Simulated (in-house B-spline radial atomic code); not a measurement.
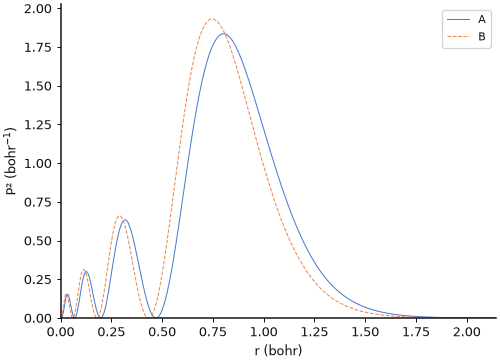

The Po²⁰⁺ ion; electrons: [Kr] 4d10 4f14 5s2 5p1 8g1 (open shells shared over both j by 2j + 1). Theory: Dirac-Hartree-Fock, average of configuration, Fermi nucleus, basis-set limit (computed with an in-house B-spline radial code).

The plot shows the radial probability densities P² (large components) of 5p1/2 and 5p3/2.

Question: Which curve belongs to which orbital?

Answer: A is 5p3/2; B is 5p1/2. 5p1/2: outer maximum at 0.747 bohr, ⟨r⟩ = 0.773 bohr, 3 nodes, eigenvalue −566.9 eV; 5p3/2: outer maximum at 0.802 bohr, ⟨r⟩ = 0.825 bohr, 3 nodes, eigenvalue −530.0 eV.

Timing: the run behind this needed 1.8 s of wall time on one thread (processor not recorded).
